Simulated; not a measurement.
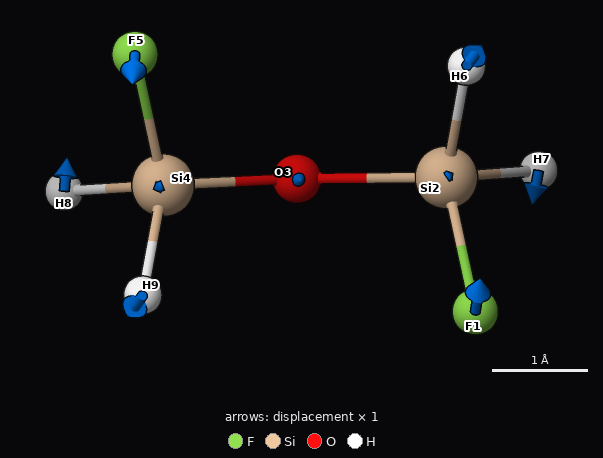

This is a relaxation of Si$_{2}$H$_{4}$OF$_{2}$ (coarse preliminary run). The starting structure is drawn; blue arrows show the displacements, at their true length. The two geometries are superimposed by the best rigid fit.

Style: ball-and-stick. Shown face on.

The start comes from a force field.

The calculation used RKS PBE-D4/def2-SVP.

The input:
```yaml
crystal:
  periodic: [false, false, false]
  atoms:
    - {symbol: F, position_ang: [2.044800, 0.000400, 1.213100]}
    - {symbol: Si, position_ang: [1.420900, 0.487300, -0.228400]}
    - {symbol: O, position_ang: [0.043900, -0.400300, -0.559300]}
    - {symbol: Si, position_ang: [-1.348900, -0.571100, 0.108400]}
    - {symbol: F, position_ang: [-2.195600, 0.807700, -0.030500]}
    - {symbol: H, position_ang: [1.098000, 1.951300, -0.200900]}
    - {symbol: H, position_ang: [2.479000, 0.227900, -1.259300]}
    - {symbol: H, position_ang: [-2.134500, -1.602300, -0.642700]}
    - {symbol: H, position_ang: [-1.319200, -0.947200, 1.582500]}
basis:
  gaussian: {orbitals: def2-SVP}
hamiltonian: {xc: pbe, dispersion: d4}
relax: {f_tol: 0.03, max_steps: 200}
```

What happened in the run?

The largest move after the best rigid fit is that of F1, 0.53 Å. Largest moves by element: F 0.53 Å, H 0.49 Å, O 0.12 Å, Si 0.12 Å. Some distances before and after: O3–Si4 1.554 → 1.663 Å, Si4–H9 1.522 → 1.497 Å, F1–Si2 1.644 → 1.634 Å, Si4–F5 1.624 → 1.634 Å. Bond angles that change, for instance: Si2–O3–Si4 135.4° → 145.2°, O3–Si4–H9 115.2° → 110.3°, H6–Si2–H7 109.5° → 113.6°. Among other motions, groups turn about O3–Si4 by about 20°. Over 16 geometry steps the energy falls by 30.8 kJ/mol. The largest force component goes from 4.5 to 0.015 eV/Å. The forces were under the threshold at step 5 (counted from 0), but the run went on from there. The run took of the order of 90 core-seconds on a shared host.
